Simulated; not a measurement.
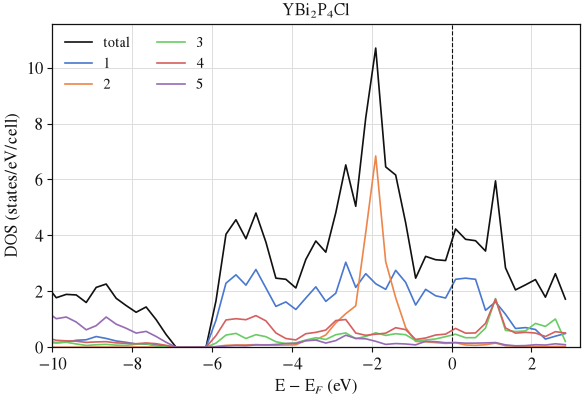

Density of states. Energies are counted from the Fermi level. The partial curves are projected on Löwdin-orthogonalised atomic shells.

Structure: YBi$_{2}$P$_{4}$Cl, space group P4/mmm, 8 atoms in the cell, a structure borrowed from another compound.

Computed with an electronic-structure code: DFT with PBEsol, PAW plane waves, no spin polarisation, 8×8×4 k mesh, 420 eV cutoff, Fermi-Dirac smearing of 0.031 eV.

The numbered curves are projections. Which is which? The candidates: Bi 6p, Cl 3p, P 3p, P 3s, Y 4d.

Answer. 1 is P 3p; 2 is Cl 3p; 3 is Y 4d; 4 is Bi 6p; 5 is P 3s.

Metal or insulator, and how many states lie at the Fermi level?

Answer. It is a metal. The density of states at the Fermi level is about 3.7 per eV and cell (mean within 0.25 eV), or 0.46 per atom.

The structure was built from a prototype or by substitution, so it need not be a known phase. The atoms aren't at rest in this cell (largest force 6.3 eV/Å), so the relaxed material can differ. The cell is at 25 GPa in this functional. Spin-orbit coupling is left out, which matters for Bi.

The run behind this (8 atoms in its input) took 90 s of wall time on one thread (processor not recorded). The program was a development build.
